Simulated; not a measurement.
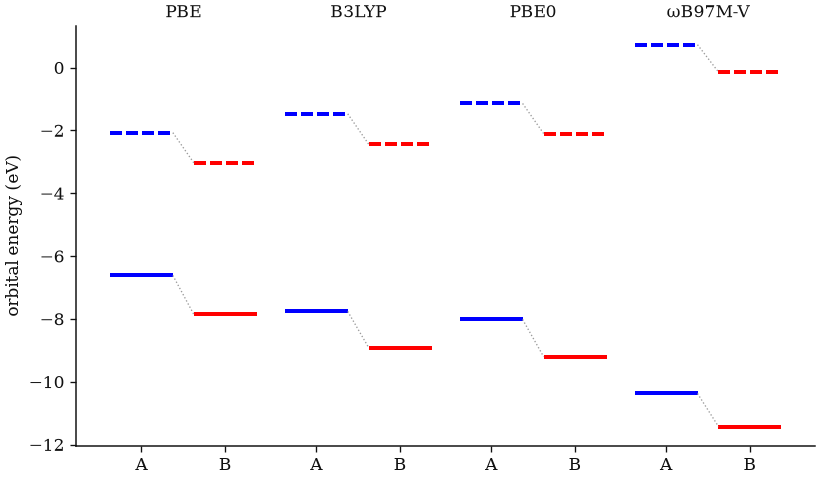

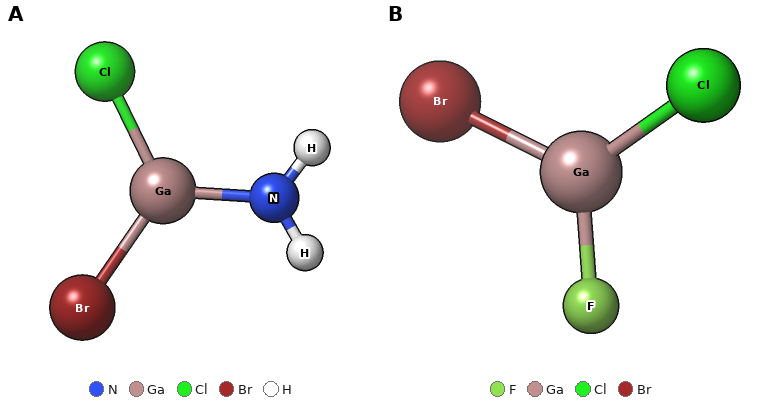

One change: A, GaNH₂BrCl (SMILES [NH2][Ga]([Cl])[Br]), becomes B, GaBrClF (SMILES [F][Ga]([Cl])[Br]). NH₂ on Ga is replaced by F. HOMO (solid) and LUMO (dashed) computed in def2-TZVPP at PBE0-D4/def2-TZVP geometries, both minima by their frequencies, gas phase. Empty levels above zero depend strongly on the basis.

What does the change do to HOMO and LUMO?

Answer. PBE: the HOMO falls by 1.24 eV, the LUMO falls by 0.96 eV, and the separation goes from 4.55 to 4.83 eV. B3LYP: the HOMO falls by 1.16 eV, the LUMO falls by 0.97 eV, and the separation goes from 6.29 to 6.48 eV. PBE0: the HOMO falls by 1.18 eV, the LUMO falls by 0.96 eV, and the separation goes from 6.88 to 7.11 eV. ωB97M-V: the HOMO falls by 1.05 eV, the LUMO falls by 0.87 eV, and the separation goes from 11.10 to 11.29 eV.

Do the functionals agree on the effect?

Answer. They agree on the direction for both levels; the HOMO shift lies between −1.24 and −1.05 eV and the LUMO shift between −0.97 and −0.87 eV, while the separations themselves differ by up to 6.6 eV between functionals.
